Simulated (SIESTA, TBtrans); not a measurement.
# Transport through 1 layer of Ta in Au(100), on the host's in-plane sites, first of a series, part 3 of 3

How does the conductance change along a series of junctions, the first being 1 layer of Ta in Au(100), on the host's in-plane sites? The current runs along the third cell vector; the first and last atoms are layers of the leads.

SIESTA 5.4.2 and TBtrans 5.4.2; PBE, numerical atomic orbitals (SZP), PseudoDojo norm-conserving files converted to PSML; Green functions with half-infinite leads (the session's first sound run).

So far, conductance (G₀): step 4 (T(E) at 0 V, 14 atoms, case layers 1) 0.485; step 6 (2 layers of Ta in Au(100), on the host's in-plane sites, case …) 0.429; step 8 (16 atoms, case layers 3) 0.432.

## 9. The junction at zero bias, 16 atoms, case layers 4

This step: PBE, numerical atomic orbitals (SZP), PseudoDojo norm-conserving files converted to PSML; periodic run of the junction (SIESTA 5.4.2).

System of this step: 4 layers of Ta in Au(100), on the host's in-plane sites. The cell holds 16 atoms: 12 Au and 4 Ta. Cell: a = 2.949 Å, b = 2.949 Å, c = 33.438 Å, α = 90.0°, β = 90.0°, γ = 90.0°. Regions: left electrode layer, 4 atoms (4 Au); scattering region, 8 atoms (4 Au and 4 Ta); right electrode layer, 4 atoms (4 Au). The structure's axis is c.

Changed here: layers 4.

DEV.fdf

```
SystemLabel DEV
NumberOfAtoms 16
NumberOfSpecies 2
%block ChemicalSpeciesLabel
  1 79 Au
  2 73 Ta
%endblock ChemicalSpeciesLabel
LatticeConstant 1.0 Ang
%block LatticeVectors
  2.948635 0.000000 0.000000
  0.000000 2.948635 0.000000
  0.000000 0.000000 33.437868
%endblock LatticeVectors
AtomicCoordinatesFormat Ang
%block AtomicCoordinatesAndAtomicSpecies
  0.000000 0.000000 1.042500 1
  1.474318 1.474318 3.127500 1
  0.000000 0.000000 5.212500 1
  1.474318 1.474318 7.297500 1
  0.000000 0.000000 9.382500 1
  1.474318 1.474318 11.467500 1
  0.000000 0.000000 13.562234 2
  1.474318 1.474318 15.666701 2
  0.000000 0.000000 17.771168 2
  1.474318 1.474318 19.875635 2
  0.000000 0.000000 21.970368 1
  1.474318 1.474318 24.055368 1
  0.000000 0.000000 26.140368 1
  1.474318 1.474318 28.225368 1
  0.000000 0.000000 30.310368 1
  1.474318 1.474318 32.395368 1
%endblock AtomicCoordinatesAndAtomicSpecies
XC.Functional GGA
XC.Authors PBE
PAO.BasisSize SZP
PAO.EnergyShift 0.01 Ry
PAO.SplitNorm 0.15
Mesh.Cutoff 300 Ry
ElectronicTemperature 300 K
Spin non-polarized
MaxSCFIterations 200
SCF.MustConverge true
SCF.DM.Tolerance 0.0001
SCF.H.Tolerance 0.001 eV
SCF.Mixer.Method Pulay
SCF.Mixer.Weight 0.05
SCF.Mixer.History 10
WriteMullikenPop 1
%block kgrid.MonkhorstPack
  10 0 0 0.0
  0 10 0 0.0
  0 0 2 0.0
%endblock kgrid.MonkhorstPack
%block TS.Elecs
  Left
  Right
%endblock TS.Elecs
%block TS.Elec.Left
  HS ELEC.TSHS
  DM-init bulk
  chemical-potential Left
  semi-inf-direction -A3
  electrode-position 1
  bulk true
  Eta 0.0001 eV
  Out-of-core true
  tbt.Out-of-core false
%endblock TS.Elec.Left
%block TS.Elec.Right
  HS ELEC.TSHS
  DM-init bulk
  chemical-potential Right
  semi-inf-direction +A3
  electrode-position end -1
  bulk true
  Eta 0.0001 eV
  Out-of-core true
  tbt.Out-of-core false
%endblock TS.Elec.Right
%block TS.ChemPots
  Left
  Right
%endblock TS.ChemPots
%block TS.ChemPot.Left
  mu V/2
  contour.eq
    begin
      C-Left
      T-Left
    end
%endblock TS.ChemPot.Left
%block TS.Contour.C-Left
  part circle
  from -130.0 eV + V/2 to -10 kT + V/2
  points 40
  method g-legendre
%endblock TS.Contour.C-Left
%block TS.Contour.T-Left
  part tail
  from prev to inf
  points 10
  method g-fermi
%endblock TS.Contour.T-Left
%block TS.ChemPot.Right
  mu -V/2
  contour.eq
    begin
      C-Right
      T-Right
    end
%endblock TS.ChemPot.Right
%block TS.Contour.C-Right
  part circle
  from -130.0 eV - V/2 to -10 kT - V/2
  points 40
  method g-legendre
%endblock TS.Contour.C-Right
%block TS.Contour.T-Right
  part tail
  from prev to inf
  points 10
  method g-fermi
%endblock TS.Contour.T-Right
TS.Elecs.Neglect.Principal true
TS.Contours.Eq.Pole 2.5 eV
%block TS.Contours.nEq
  neq
%endblock TS.Contours.nEq
%block TS.Contour.nEq.neq
  part line
  from -|V|/2 - 5 kT to |V|/2 + 5 kT
  delta 0.02 eV
  method mid-rule
%endblock TS.Contour.nEq.neq
Diag.ParallelOverK true
SaveElectrostaticPotential true
DM.UseSaveDM true
SolutionMethod diagon
TS.HS.Save true
```

Command:

```sh
OMP_NUM_THREADS=1 mpirun -n 4 siesta DEV.fdf > s3.scf0.out
```

Log:

```text
[...]
initatomlists: Number of atoms, orbitals, and projectors:     16   208   428
siesta: k-grid: Number of k-points = 116
Attempting to read DM from file... Failed...
InitMesh: MESH = 32 x 32 x 360 = 368640
[...]
iscf     Eharris(eV)        E_KS(eV)     FreeEng(eV)     dDmax    Ef(eV) dHmax(eV)
[...]
scf:   25   -55454.026046   -55454.026072   -55454.048688  0.000118 -1.804813  0.005947
   scf:   26   -55454.026071   -55454.026072   -55454.048689  0.000021 -1.805041  0.002326
   scf:   27   -55454.026055   -55454.026065   -55454.048688  0.000071 -1.805409  0.012538
   scf:   28   -55454.026050   -55454.026059   -55454.048690  0.000024 -1.805531  0.000926
[...]
SCF Convergence by DM+H criterion
max |DM_out - DM_in|         :     0.0000239731
max |H_out - H_in|      (eV) :     0.0009259660
SCF cycle converged after 28 iterations
siesta:         Total =  -55454.026059
siesta:         Fermi =      -1.805531
Job completed
```

Run time: 42 s. Hardware: 4 MPI ranks of Arm Neoverse V2, shared host; peak memory 0.83 GiB.

Counted from each run's Fermi level, the end layer's on-site energies lie 0.010 eV from those of the bulk electrode, a small step on average. The largest force on an atom between the electrode layers is 1.0 eV/Å, so this geometry lies well off its minimum at this level.

## 10. Transmission at zero bias, 16 atoms, case layers 4

This step: PBE, numerical atomic orbitals (SZP), PseudoDojo norm-conserving files converted to PSML; Hamiltonian of the periodic cell between leads' self-energies (TBtrans 5.4.2).

TBT.fdf

```
TS.Voltage 0 eV
TBT.HS DEV.TSHS
%block TBT.k
  18 0 0 0.0
  0 18 0 0.0
  0 0 1 0.0
%endblock TBT.k
%block TBT.Contour.line
  from -1.02 eV to 1.02 eV
  delta 0.04 eV
  method mid-rule
%endblock TBT.Contour.line
TBT.T.Bulk true
TBT.DOS.Gf true
TBT.T.Eig 0
TBT.Elecs.Eta 0.0001 eV
%include DEV.fdf
```

Command:

```sh
OMP_NUM_THREADS=1 mpirun -n 4 tbtrans TBT.fdf > s3.tbt0.out
```

Log:

```text
[set-up: chosen lines alone; mixer, timer, moment and ruler lines and repeats of a warning are left out throughout]
                           *  WELCOME TO TBtrans  *
reinit: Reading from file TBT.fdf
reinit: System Label: DEV
tbt: Number of transport k-points = 164
tbt: Electronic temperature (reference)             =  300.0000 K
tbt: No applied bias
tbt:           >> Electrodes <<
tbt: >> Left
tbt:   Chemical shift                               =    0.000000 eV
tbt:   Electronic temperature                       =  300.000000 K
[...]
tbt:   Electronic temperature                       =  300.000000 K
tbt:   Electrode self-energy imaginary Eta          =  0.1000E-03 eV
ts:              >> TBtrans contour <<
 Left principal cell is perfect!
 Right principal cell is perfect!
Region (8): [A]-device
  [ 5 -- 12 ]
  [ 1 -- 4 ]
  [ 5 -- 7 ]
  [ 13 -- 16 ]
  [ 10 -- 12 ]
Region (3): [TRI] device region
tbt: [memory] sum of electrode and sparse: 3.104 MB
tbt: Estimated file size of DEV.TBT.nc: 6.741 MB
[...]
Currents (ensure entire Fermi function window):
Left -> Right, V [V] / I [A]:  0.00000     V /  0.00000     A
Left -> Right, V [V] / P [W]:  0.00000     V /  0.00000     W
```

Wall time 34 s (4 MPI ranks); peak memory 0.22 GiB.

One spin. The transmission by energy, zero at the Fermi level:

| energy (eV) | transmission |
| --- | --- |
| -1.000 | 0.315 |
| -0.880 | 0.317 |
| -0.760 | 0.291 |
| -0.640 | 0.353 |
| -0.520 | 0.385 |
| -0.400 | 0.347 |
| -0.280 | 0.312 |
| -0.200 | 0.326 |
| -0.160 | 0.323 |
| -0.040 | 0.268 |
| 0.000 | 0.312 |
| 0.040 | 0.330 |
| 0.160 | 0.266 |
| 0.280 | 0.323 |
| 0.400 | 0.382 |
| 0.440 | 0.392 |
| 0.520 | 0.359 |
| 0.640 | 0.336 |
| 0.680 | 0.353 |
| 0.760 | 0.348 |
| 0.880 | 0.294 |
| 1.000 | 0.235 |

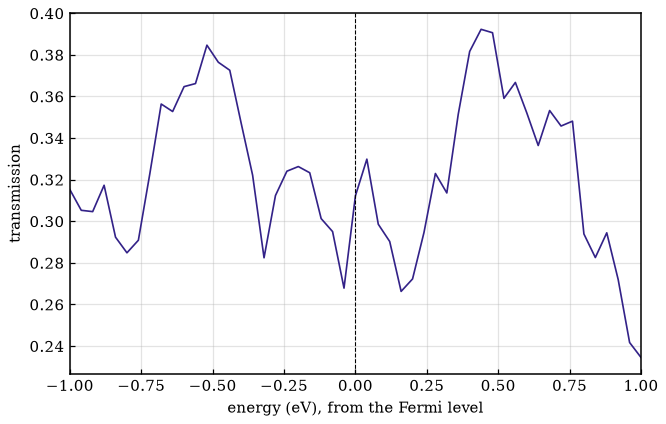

Transmission, plotted against energy.

The conductance is 0.303 G0, 0.62 times that of the case layers 1. Per area that is a resistance of 0.00370 Ω µm², or 2.51 fΩ m² once the contact resistance of the lead's 0.9366 channels (thermal mean) is taken off.

## 11. The junction at zero bias, 18 atoms, case layers 5

This step: PBE, numerical atomic orbitals (SZP), PseudoDojo norm-conserving files converted to PSML; periodic run of the junction (SIESTA 5.4.2).

System of this step: 5 layers of Ta in Au(100), on the host's in-plane sites. The cell holds 18 atoms: 13 Au and 5 Ta. Its edges and angles: a = 2.949 Å, b = 2.949 Å, c = 37.627 Å, α = 90.0°, β = 90.0°, γ = 90.0°. Regions: left electrode layer, 4 atoms (4 Au); scattering region, 10 atoms (5 Au and 5 Ta); right electrode layer, 4 atoms (4 Au). The structure's axis is c.

Changed here: layers 5.

DEV.fdf, as its differences from that of step 9:

```diff
@@ -1,3 +1,3 @@
 SystemLabel DEV
-NumberOfAtoms 16
+NumberOfAtoms 18
 NumberOfSpecies 2
@@ -11,3 +11,3 @@
   0.000000 2.948635 0.000000
-  0.000000 0.000000 33.437868
+  0.000000 0.000000 37.627336
 %endblock LatticeVectors
@@ -25,8 +25,10 @@
   1.474318 1.474318 19.875635 2
-  0.000000 0.000000 21.970368 1
-  1.474318 1.474318 24.055368 1
-  0.000000 0.000000 26.140368 1
-  1.474318 1.474318 28.225368 1
-  0.000000 0.000000 30.310368 1
-  1.474318 1.474318 32.395368 1
+  0.000000 0.000000 21.980102 2
+  1.474318 1.474318 24.074836 1
+  0.000000 0.000000 26.159836 1
+  1.474318 1.474318 28.244836 1
+  0.000000 0.000000 30.329836 1
+  1.474318 1.474318 32.414836 1
+  0.000000 0.000000 34.499836 1
+  1.474318 1.474318 36.584836 1
 %endblock AtomicCoordinatesAndAtomicSpecies
```

Command:

```sh
OMP_NUM_THREADS=1 mpirun -n 4 siesta DEV.fdf > s4.scf0.out
```

Log:

```text
[...]
initatomlists: Number of atoms, orbitals, and projectors:     18   234   485
siesta: k-grid: Number of k-points = 116
Attempting to read DM from file... Failed...
InitMesh: MESH = 32 x 32 x 400 = 409600
[...]
iscf     Eharris(eV)        E_KS(eV)     FreeEng(eV)     dDmax    Ef(eV) dHmax(eV)
[...]
scf:   29   -61255.378726   -61255.378725   -61255.402575  0.000033 -1.849591  0.002711
   scf:   30   -61255.378724   -61255.378724   -61255.402576  0.000011 -1.849646  0.001170
   scf:   31   -61255.378725   -61255.378724   -61255.402576  0.000020 -1.849799  0.001076
   scf:   32   -61255.378723   -61255.378724   -61255.402576  0.000017 -1.849842  0.000685
[...]
SCF Convergence by DM+H criterion
max |DM_out - DM_in|         :     0.0000168809
max |H_out - H_in|      (eV) :     0.0006846897
SCF cycle converged after 32 iterations
siesta:         Total =  -61255.378724
siesta:         Fermi =      -1.849842
Job completed
```

The job ended after 62 s (4 MPI ranks; peak memory 0.86 GiB).

Counted from each run's Fermi level, the end layer's on-site energies lie 0.0066 eV from those of the bulk electrode, a small step on average. The largest force on an atom between the electrode layers is 1.1 eV/Å, so this geometry lies well off its minimum at this level.

## 12. Transmission at zero bias, 18 atoms, case layers 5

This step: PBE, numerical atomic orbitals (SZP), PseudoDojo norm-conserving files converted to PSML; Hamiltonian of the periodic cell between leads' self-energies (TBtrans 5.4.2).

TBT.fdf is that of step 10.

Command:

```sh
OMP_NUM_THREADS=1 mpirun -n 4 tbtrans TBT.fdf > s4.tbt0.out
```

Log:

```text
[set-up: chosen lines alone; mixer, timer, moment and ruler lines and repeats of a warning are left out throughout]
                           *  WELCOME TO TBtrans  *
reinit: Reading from file TBT.fdf
reinit: System Label: DEV
tbt: Number of transport k-points = 164
tbt: Electronic temperature (reference)             =  300.0000 K
tbt: No applied bias
tbt:           >> Electrodes <<
tbt: >> Left
tbt:   Chemical shift                               =    0.000000 eV
tbt:   Electronic temperature                       =  300.000000 K
[...]
tbt:   Electronic temperature                       =  300.000000 K
tbt:   Electrode self-energy imaginary Eta          =  0.1000E-03 eV
ts:              >> TBtrans contour <<
 Left principal cell is perfect!
 Right principal cell is perfect!
Region (10): [A]-device
  [ 5 -- 14 ]
  [ 1 -- 4 ]
  [ 5 -- 7 ]
  [ 15 -- 18 ]
  [ 13 -- 14 ]
Region (4): [TRI] device region
tbt: [memory] sum of electrode and sparse: 3.481 MB
tbt: Estimated file size of DEV.TBT.nc: 7.570 MB
[...]
Currents (ensure entire Fermi function window):
Left -> Right, V [V] / I [A]:  0.00000     V /  0.00000     A
Left -> Right, V [V] / P [W]:  0.00000     V /  0.00000     W
```

The job ended after 35 s (4 MPI ranks; peak memory 0.21 GiB).

One spin. The transmission by energy, zero at the Fermi level:

| energy (eV) | transmission |
| --- | --- |
| -1.000 | 0.227 |
| -0.840 | 0.241 |
| -0.680 | 0.252 |
| -0.520 | 0.339 |
| -0.400 | 0.463 |
| -0.240 | 0.383 |
| -0.080 | 0.327 |
| 0.000 | 0.331 |
| 0.080 | 0.291 |
| 0.240 | 0.297 |
| 0.360 | 0.360 |
| 0.400 | 0.355 |
| 0.520 | 0.379 |
| 0.560 | 0.387 |
| 0.680 | 0.368 |
| 0.840 | 0.320 |
| 1.000 | 0.222 |

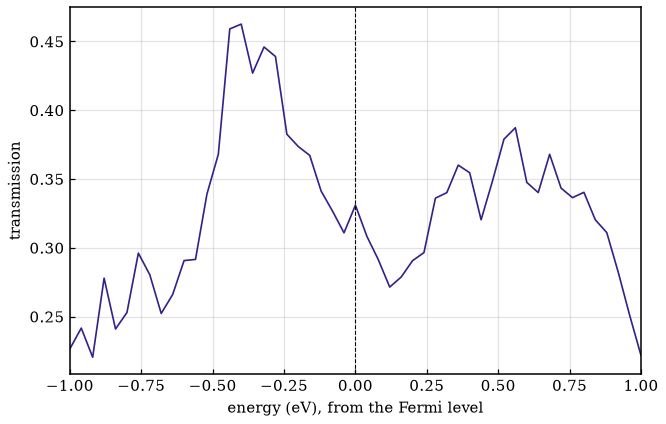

Transmission, plotted against energy.

The conductance is 0.317 G0, 0.65 times that of the case layers 1. Per area that is a resistance of 0.00354 Ω µm², or 2.34 fΩ m² once the contact resistance of the lead's 0.9366 channels (thermal mean) is taken off.

## 13. Self-consistent junction, 0 V, 18 atoms, case layers 6

This step: PBE, numerical atomic orbitals (SZP), PseudoDojo norm-conserving files converted to PSML; periodic run of the junction (SIESTA 5.4.2).

System of this step: 6 layers of Ta in Au(100), on the host's in-plane sites. The cell holds 18 atoms: 12 Au and 6 Ta. Its edges and angles: a = 2.949 Å, b = 2.949 Å, c = 37.647 Å, α = 90.0°, β = 90.0°, γ = 90.0°. Regions: left electrode layer, 4 atoms (4 Au); scattering region, 10 atoms (4 Au and 6 Ta); right electrode layer, 4 atoms (4 Au). The structure's axis is c.

Changed here: layers 6.

DEV.fdf, as its differences from that of step 11:

```diff
@@ -11,3 +11,3 @@
   0.000000 2.948635 0.000000
-  0.000000 0.000000 37.627336
+  0.000000 0.000000 37.646803
 %endblock LatticeVectors
@@ -26,9 +26,9 @@
   0.000000 0.000000 21.980102 2
-  1.474318 1.474318 24.074836 1
-  0.000000 0.000000 26.159836 1
-  1.474318 1.474318 28.244836 1
-  0.000000 0.000000 30.329836 1
-  1.474318 1.474318 32.414836 1
-  0.000000 0.000000 34.499836 1
-  1.474318 1.474318 36.584836 1
+  1.474318 1.474318 24.084569 2
+  0.000000 0.000000 26.179303 1
+  1.474318 1.474318 28.264303 1
+  0.000000 0.000000 30.349303 1
+  1.474318 1.474318 32.434303 1
+  0.000000 0.000000 34.519303 1
+  1.474318 1.474318 36.604303 1
 %endblock AtomicCoordinatesAndAtomicSpecies
```

Command:

```sh
OMP_NUM_THREADS=1 mpirun -n 4 siesta DEV.fdf > s5.scf0.out
```

Log:

```text
[...]
initatomlists: Number of atoms, orbitals, and projectors:     18   234   492
siesta: k-grid: Number of k-points = 116
Attempting to read DM from file... Failed...
InitMesh: MESH = 32 x 32 x 400 = 409600
[...]
iscf     Eharris(eV)        E_KS(eV)     FreeEng(eV)     dDmax    Ef(eV) dHmax(eV)
[...]
scf:   29   -58994.703066   -58994.703065   -58994.732718  0.000024 -1.961104  0.003717
   scf:   30   -58994.703076   -58994.703071   -58994.732719  0.000051 -1.961317  0.002094
   scf:   31   -58994.703073   -58994.703072   -58994.732719  0.000017 -1.961463  0.001347
   scf:   32   -58994.703074   -58994.703073   -58994.732720  0.000016 -1.961657  0.000763
[...]
SCF Convergence by DM+H criterion
max |DM_out - DM_in|         :     0.0000159704
max |H_out - H_in|      (eV) :     0.0007633182
SCF cycle converged after 32 iterations
siesta:         Total =  -58994.703073
siesta:         Fermi =      -1.961657
Job completed
```

Run time: 63 s. Hardware: 4 MPI ranks; peak memory 0.87 GiB.

Counted from each run's Fermi level, the end layer's on-site energies lie 0.021 eV from those of the bulk electrode, a small step on average. The largest force on an atom between the electrode layers is 1.0 eV/Å, so this geometry lies well off its minimum at this level.

## 14. Transmission at zero bias, 18 atoms, case layers 6

This step: PBE, numerical atomic orbitals (SZP), PseudoDojo norm-conserving files converted to PSML; Hamiltonian of the periodic cell between leads' self-energies (TBtrans 5.4.2).

TBT.fdf is that of step 12.

Command:

```sh
OMP_NUM_THREADS=1 mpirun -n 4 tbtrans TBT.fdf > s5.tbt0.out
```

Log:

```text
[set-up: chosen lines alone; mixer, timer, moment and ruler lines and repeats of a warning are left out throughout]
                           *  WELCOME TO TBtrans  *
reinit: Reading from file TBT.fdf
reinit: System Label: DEV
tbt: Number of transport k-points = 164
tbt: Electronic temperature (reference)             =  300.0000 K
tbt: No applied bias
tbt:           >> Electrodes <<
tbt: >> Left
tbt:   Chemical shift                               =    0.000000 eV
tbt:   Electronic temperature                       =  300.000000 K
[...]
tbt:   Electronic temperature                       =  300.000000 K
tbt:   Electrode self-energy imaginary Eta          =  0.1000E-03 eV
ts:              >> TBtrans contour <<
 Left principal cell is perfect!
 Right principal cell is perfect!
Region (10): [A]-device
  [ 5 -- 14 ]
  [ 1 -- 4 ]
  [ 5 -- 7 ]
  [ 15 -- 18 ]
  [ 12 -- 14 ]
Region (4): [TRI] device region
tbt: [memory] sum of electrode and sparse: 3.612 MB
tbt: Estimated file size of DEV.TBT.nc: 7.570 MB
[...]
Currents (ensure entire Fermi function window):
Left -> Right, V [V] / I [A]:  0.00000     V /  0.00000     A
Left -> Right, V [V] / P [W]:  0.00000     V /  0.00000     W
```

The job ended after 35 s (4 MPI ranks; peak memory 0.22 GiB).

One spin. The transmission by energy, zero at the Fermi level:

| energy (eV) | transmission |
| --- | --- |
| -1.000 | 0.248 |
| -0.840 | 0.289 |
| -0.680 | 0.310 |
| -0.520 | 0.308 |
| -0.400 | 0.322 |
| -0.280 | 0.369 |
| -0.240 | 0.331 |
| -0.080 | 0.377 |
| 0.000 | 0.353 |
| 0.080 | 0.363 |
| 0.240 | 0.297 |
| 0.400 | 0.364 |
| 0.480 | 0.365 |
| 0.520 | 0.318 |
| 0.600 | 0.371 |
| 0.680 | 0.306 |
| 0.840 | 0.267 |
| 1.000 | 0.260 |

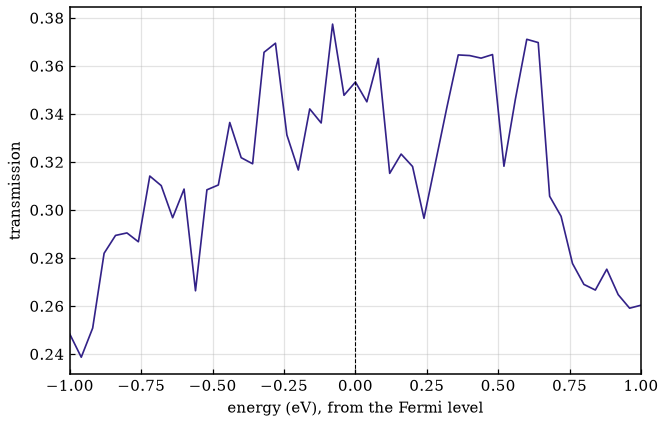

Transmission against energy.

The conductance is 0.351 G0, 28 % under that of the case layers 1. Per area that is a resistance of 0.00319 Ω µm², or 2.00 fΩ m² once the contact resistance of the lead's 0.9366 channels (thermal mean) is taken off.

## 15. Side by side

The series side by side:

| case | conductance (G₀) |
| --- | --- |
| layers 1 | 0.4849 |
| layers 2 | 0.4285 |
| layers 3 | 0.4325 |
| layers 4 | 0.3029 |
| layers 5 | 0.3170 |
| layers 6 | 0.3514 |

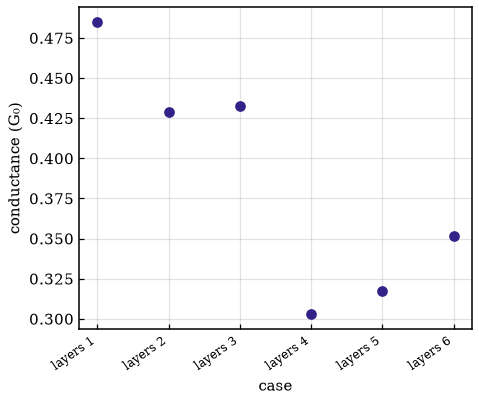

The series as plots.

The runs together. Transmission against energy, zero at the Fermi level:

| energy (eV) | layers 1 | layers 2 | layers 3 | layers 4 | layers 5 | layers 6 |
| --- | --- | --- | --- | --- | --- | --- |
| -1.000 | 0.516 | 0.385 | 0.387 | 0.315 | 0.227 | 0.248 |
| -0.840 | 0.576 | 0.370 | 0.319 | 0.292 | 0.241 | 0.289 |
| -0.800 | 0.571 | 0.383 | 0.311 | 0.285 | 0.253 | 0.290 |
| -0.600 | 0.560 | 0.357 | 0.261 | 0.365 | 0.291 | 0.309 |
| -0.560 | 0.563 | 0.368 | 0.285 | 0.366 | 0.292 | 0.266 |
| -0.520 | 0.562 | 0.376 | 0.275 | 0.385 | 0.339 | 0.308 |
| -0.400 | 0.536 | 0.387 | 0.310 | 0.347 | 0.463 | 0.322 |
| -0.200 | 0.498 | 0.419 | 0.439 | 0.326 | 0.374 | 0.317 |
| -0.120 | 0.521 | 0.424 | 0.463 | 0.301 | 0.341 | 0.336 |
| -0.080 | 0.517 | 0.414 | 0.465 | 0.295 | 0.327 | 0.377 |
| 0.000 | 0.478 | 0.436 | 0.440 | 0.312 | 0.331 | 0.353 |
| 0.200 | 0.497 | 0.418 | 0.365 | 0.272 | 0.291 | 0.318 |
| 0.240 | 0.504 | 0.422 | 0.378 | 0.295 | 0.297 | 0.297 |
| 0.400 | 0.494 | 0.408 | 0.335 | 0.382 | 0.355 | 0.364 |
| 0.440 | 0.480 | 0.430 | 0.342 | 0.392 | 0.320 | 0.363 |
| 0.600 | 0.497 | 0.416 | 0.436 | 0.352 | 0.348 | 0.371 |
| 0.680 | 0.500 | 0.451 | 0.426 | 0.353 | 0.368 | 0.306 |
| 0.800 | 0.491 | 0.467 | 0.426 | 0.294 | 0.340 | 0.269 |
| 0.880 | 0.481 | 0.520 | 0.511 | 0.294 | 0.311 | 0.275 |
| 0.920 | 0.489 | 0.547 | 0.499 | 0.272 | 0.282 | 0.265 |
| 1.000 | 0.500 | 0.540 | 0.461 | 0.235 | 0.222 | 0.260 |

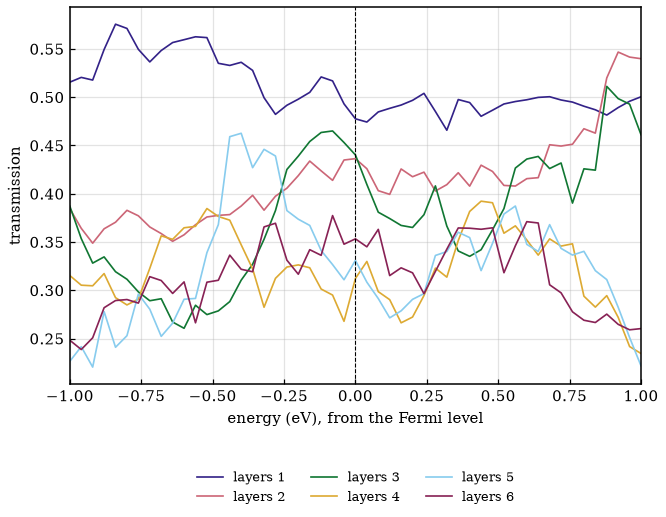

Transmission, plotted against energy.

## 16. The series

This step: conductance over a series of junctions (SIESTA post-processed).

The members are gathered to read the trend.

The conductance by layers:

| layers | conductance (G0 = 2e²/h, a cell) |
| --- | --- |
| 1.00 | 0.485 |
| 2.00 | 0.429 |
| 3.00 | 0.432 |
| 4.00 | 0.303 |
| 5.00 | 0.317 |
| 6.00 | 0.351 |

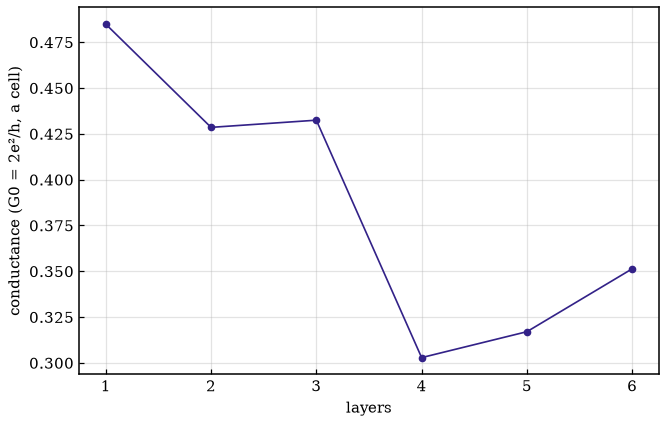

Conductance against layers.

## 17. Summary of results

```yaml
conductance_layers_1: 0.485 G₀
conductance_layers_6: 0.351 G₀
```

**Reading.** The conductance goes from 0.485 to 0.351 G0 as the number of layers goes from 1 to 6, not monotonically: its largest value, 0.485 G0, lies at 1 and its least, 0.303 G0, at 4. In the case layers 1 the junction passes 52 % of what the lead's channels allow. The geometry stands as built, unrelaxed. In the case layers 4 T(E) doesn't run one way near the Fermi level; it lies from 0.27 to 0.33 within 0.08 eV. The transverse mesh and the energy step were not refined, so the conductance is not shown to be converged. The film keeps the host's in-plane lattice and layer stacking, a strained phase that need not be stable. On a (100) face fcc and bcc stackings are joined by the ratio c/a, 1 for bcc and 1.41 for fcc; the thickest film has 1.43. Spin-orbit coupling is left out. Of the session's 22 records, 8 are not shown: repeated electrode runs and relaxations, cycles of the same form as earlier ones, some side tests of settings, or summaries that rest on unsound runs.

[Logs are printed without paths, hosts, clocks, repeated set-up lines and the standing remarks that a program may print on its own settings, such as how far it seeks lower states.]

[Hosts, paths, dates, database ids (printed as entryN), source tags and the programs' standing remarks are cut or masked in the printed files.]

[The hand estimate by Mott's formula is printed only where it lies within 25 % of the full integral.]
